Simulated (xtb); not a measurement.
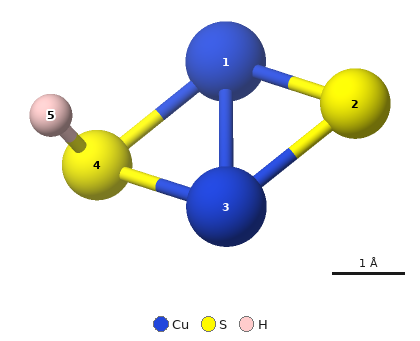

Fig. 1: The input geometry (ball-and-stick view, seen at a tilt; atoms are numbered from 1 in the order of the input). Sticks mark near contacts. Bond lengths as drawn: Cu–Cu 2.54 Å, Cu–S 2.32 Å and H–S 1.33 Å.

Geometry relaxation, with input and output: Cu2HS2 (charge −1) (part 1 of 3)

The run: geometry relaxation of Cu2HS2, charge −1. Method and program: GFN2-xTB, ALPB solvent acetonitrile (xtb 6.7.1 later snapshot).

Input file (coord)
```
$coord
     -0.288844638149      0.772652320576     -2.396626260295  cu
      3.647738338365      0.765849306527     -0.476532236847  s
      0.782705663559     -1.970530813715      1.389156571474  cu
     -3.147282168780     -1.979544807329     -0.542748240254  s
     -4.209837374135     -0.293209905497      0.975608906361  h
$end
```

File xcontrol
```
$chrg -1
$spin 0
$end
```

Machine: 1 thread of Arm Neoverse V1, 24 GiB of memory available, shared host.

Launch command:
```bash
xtb coord --alpb acetonitrile --input xcontrol --ohess --gfn 2 > coord.out
```

What the program printed
```
* xtb version 6.7.1
   ID    Z sym.   atoms
    1   29 cu     1, 3
    2   16 s      2, 4
    3    1 h      5

           -------------------------------------------------
          |                Calculation Setup                |
           -------------------------------------------------

          program call               : xtb coord --alpb acetonitrile --input xcontrol --ohess --gfn 2
          coordinate file            : coord
          omp threads                :                     1

           -------------------------------------------------
          |                 G F N 2 - x T B                 |
           -------------------------------------------------

      * Hamiltonian:
        H0-scaling (s, p, d)           1.850000    2.230000    2.230000
        zeta-weighting                 0.500000
      * Dispersion:
        s8                             2.700000
        a1                             0.520000
        a2                             5.000000
        s9                             5.000000
      * Repulsion:
        kExp                           1.500000    1.000000
        rExp                           1.000000
      * Coulomb:
        alpha                          2.000000
        third order                    shell-resolved
        anisotropic                    true
        a3                             3.000000
        a5                             4.000000
        cn-shift                       1.200000
        cn-exp                         4.000000
        max-rad                        5.000000

      * Solvation model:               ALPB
        Solvent                        acetonitrile
        Parameter file                 internal GFN2-xTB/ALPB
        Dielectric constant                3.7500E+01
        Reference state                gsolv [1 M gas/solution]
        Free energy shift                  5.1987E-03 Eh       3.2622E+00 kcal/mol
        Temperature                        2.9815E+02 K
        Density                            7.8600E-01 kg/L
        Solvent mass                       4.1050E+01 g/mol
        Interaction kernel             P16
        Born radius scaling (c1)           1.7214E+00
        Born radii integrator          GBOBC
        Born offset                        0.0000E+00 a0       0.0000E+00 AA
        H-bond correction              true
        Ion screening                  false
        Surface tension                    1.0000E-05 Eh       1.5569E+01 dyn/cm
        Grid points                               230 per atom

          ...................................................
          :                      SETUP                      :
          :.................................................:
          :  # basis functions                  41          :
          :  # atomic orbitals                  37          :
          :  # shells                           13          :
          :  # electrons                        36          :
          :  max. iterations                   250          :
          :  Hamiltonian                  GFN2-xTB          :
          :  restarted?                      false          :
          :  GBSA solvation                   true          :
          :  PC potential                    false          :
          :  electronic temp.          300.0000000     K    :
          :  accuracy                    1.0000000          :
          :  -> integral cutoff          0.2500000E+02      :
          :  -> integral neglect         0.1000000E-07      :
          :  -> SCF convergence          0.1000000E-05 Eh   :
          :  -> wf. convergence          0.1000000E-03 e    :
          :  Broyden damping             0.4000000          :
          :  net charge                         -1          :
          :  unpaired electrons                  0          :
          ...................................................

 iter      E             dE          RMSdq      gap      omega  full diag
   1    -15.1202296 -0.151202E+02  0.756E+00    4.43       0.0  T
   2    -15.1365853 -0.163558E-01  0.483E+00    4.42       1.0  T
   3    -15.1423894 -0.580407E-02  0.289E+00    3.27       1.0  T
   4    -15.1430193 -0.629849E-03  0.182E+00    3.98       1.0  T
   5    -15.1444984 -0.147912E-02  0.133E+00    3.73       1.0  T
   6    -15.1454158 -0.917446E-03  0.253E-01    3.54       1.0  T
   7    -15.1454316 -0.157275E-04  0.813E-02    3.52       1.0  T
   8    -15.1454325 -0.949367E-06  0.455E-02    3.51       1.0  T
   9    -15.1454337 -0.124168E-05  0.201E-02    3.52       2.2  T
  10    -15.1454339 -0.176076E-06  0.115E-02    3.52       3.9  T
  11    -15.1454340 -0.925925E-07  0.431E-03    3.52      10.4  T
  12    -15.1454340 -0.499128E-08  0.133E-03    3.52      33.7  T
  13    -15.1454340 -0.742293E-09  0.472E-04    3.52      94.7  T
  14    -15.1454340 -0.968647E-11  0.255E-04    3.52     175.3  T

   *** convergence criteria satisfied after 14 iterations ***

         #    Occupation            Energy/Eh            Energy/eV
      -------------------------------------------------------------
         1        2.0000           -0.6901888             -18.7810
       ...           ...                  ...                  ...
        12        2.0000           -0.3087495              -8.4015
        13        2.0000           -0.3036034              -8.2615
        14        2.0000           -0.3030414              -8.2462
        15        2.0000           -0.3027561              -8.2384
        16        2.0000           -0.2967502              -8.0750
        17        2.0000           -0.2964629              -8.0672
        18        2.0000           -0.2758539              -7.5064 (HOMO)
        19                         -0.1466237              -3.9898 (LUMO)
        20                         -0.1061703              -2.8890
        21                         -0.1052616              -2.8643
        22                         -0.0389610              -1.0602
        23                         -0.0263123              -0.7160
       ...                                ...                  ...
        37                          0.9572246              26.0474
      -------------------------------------------------------------
                  HL-Gap            0.1292301 Eh            3.5165 eV
             Fermi-level           -0.2112388 Eh           -5.7481 eV

 SCC (total)                   0 d,  0 h,  0 min,  0.007 sec
 SCC setup                      ...        0 min,  0.000 sec (  2.169%)
 Dispersion                     ...        0 min,  0.000 sec (  0.317%)
 classical contributions        ...        0 min,  0.000 sec (  0.073%)
 integral evaluation            ...        0 min,  0.001 sec ( 13.892%)
 iterations                     ...        0 min,  0.004 sec ( 61.520%)
 molecular gradient             ...        0 min,  0.001 sec ( 21.049%)
 printout                       ...        0 min,  0.000 sec (  0.785%)

         :::::::::::::::::::::::::::::::::::::::::::::::::::::
         ::                     SUMMARY                     ::
         :::::::::::::::::::::::::::::::::::::::::::::::::::::
         :: total energy             -15.129343566296 Eh    ::
         :: w/o Gsasa/hb/shift       -15.121128307667 Eh    ::
         :: gradient norm              0.022977266102 Eh/a0 ::
         :: HOMO-LUMO gap              3.516531066793 eV    ::
         ::.................................................::
         :: SCC energy               -15.145433775232 Eh    ::
         :: -> isotropic ES            0.148829262236 Eh    ::
         :: -> anisotropic ES          0.001346943152 Eh    ::
         :: -> anisotropic XC         -0.024654283934 Eh    ::
         :: -> dispersion             -0.005183749682 Eh    ::
         :: -> Gsolv                  -0.087191897677 Eh    ::
         ::    -> Gelec               -0.078976639048 Eh    ::
         ::    -> Gsasa               -0.012824090260 Eh    ::
         ::    -> Ghb                 -0.000589823120 Eh    ::
         ::    -> Gshift               0.005198654751 Eh    ::
         :: repulsion energy           0.016090208936 Eh    ::
         :: add. restraining           0.000000000000 Eh    ::
         :: total charge              -1.000000000000 e     ::
         :::::::::::::::::::::::::::::::::::::::::::::::::::::

      -----------------------------------------------------------
     |                   =====================                   |
     |                        A N C O P T                        |
     |                   =====================                   |
     |               Approximate Normal Coordinate               |
     |                Rational Function Optimizer                |
      -----------------------------------------------------------

          ...................................................
          :                      SETUP                      :
          :.................................................:
          :   optimization level            normal          :
          :   max. optcycles                   200          :
          :   ANC micro-cycles                  20          :
          :   degrees of freedom                 9          :
          :.................................................:
          :   RF solver                   davidson          :
          :   write xtbopt.log                true          :
          :   linear?                        false          :
          :   energy convergence         0.5000000E-05 Eh   :
          :   grad. convergence          0.1000000E-02 Eh/α :
          :   maximum RF displ.          1.0000000          :
          :   Hlow (freq-cutoff)         0.1000000E-01      :
          :   Hmax (freq-cutoff)         5.0000000          :
          :   S6 in model hess.         20.0000000          :
          ...................................................

generating ANC from exact Hessian ...
Using Lindh-Hessian (1995)
 Shifting diagonal of input Hessian by    9.7916459934371397E-003
 Lowest  eigenvalues of input Hessian
    0.000000    0.000000    0.000000    0.000000    0.000000    0.000000
    0.010000    0.014750    0.017984    0.039032    0.069926    0.109304
    0.127093    0.147851    0.851434
 Highest eigenvalues
    0.039032    0.069926    0.109304    0.127093    0.147851    0.851434

........................................................................
.............................. CYCLE    1 ..............................
........................................................................

 iter      E             dE          RMSdq      gap      omega  full diag
   1    -15.1454340 -0.151454E+02  0.857E-05    3.52       0.0  T
   2    -15.1454340 -0.186340E-11  0.579E-05    3.52     771.7  T
   3    -15.1454340 -0.548894E-12  0.295E-05    3.52    1516.8  T
     SCC iter.                  ...        0 min,  0.001 sec
     gradient                   ...        0 min,  0.001 sec
 * total energy  :   -15.1293436 Eh     change       -0.4634870E-10 Eh
   gradient norm :     0.0229770 Eh/α   predicted     0.0000000E+00 (-100.00%)
   displ. norm   :     0.1640410 α      lambda       -0.3713217E-02
   maximum displ.:     0.1181839 α      in ANC's #8, #7, #1, ...

........................................................................
.............................. CYCLE    2 ..............................
........................................................................

 iter      E             dE          RMSdq      gap      omega  full diag
   1    -15.1499241 -0.151499E+02  0.104E+00    3.52       0.0  T
   2    -15.1500337 -0.109571E-03  0.771E-01    3.58       1.0  T
   3    -15.1501606 -0.126873E-03  0.274E-01    3.66       1.0  T
   4    -15.1501793 -0.187615E-04  0.118E-01    3.61       1.0  T
   5    -15.1501828 -0.348991E-05  0.327E-02    3.62       1.4  T
   6    -15.1501830 -0.203908E-06  0.127E-02    3.63       3.5  T
   7    -15.1501830 -0.304374E-07  0.673E-03    3.63       6.6  T
   8    -15.1501831 -0.158333E-07  0.248E-03    3.63      18.1  T
   9    -15.1501831 -0.312771E-08  0.973E-04    3.63      46.0  T
  10    -15.1501831 -0.340778E-09  0.303E-04    3.63     147.7  T
     SCC iter.                  ...        0 min,  0.003 sec
     gradient                   ...        0 min,  0.001 sec
 * total energy  :   -15.1316459 Eh     change       -0.2302293E-02 Eh
   gradient norm :     0.0063734 Eh/α   predicted    -0.1906567E-02 ( -17.19%)
   displ. norm   :     0.0801590 α      lambda       -0.4406193E-03
   maximum displ.:     0.0592400 α      in ANC's #8, #4, #1, ...

........................................................................
.............................. CYCLE    3 ..............................
........................................................................
```

Timing: the xtb run behind this (5 atoms in its input) took 0.2 s of wall time on one thread of Arm Neoverse V1. The machine was shared with other jobs, which can slow a run.
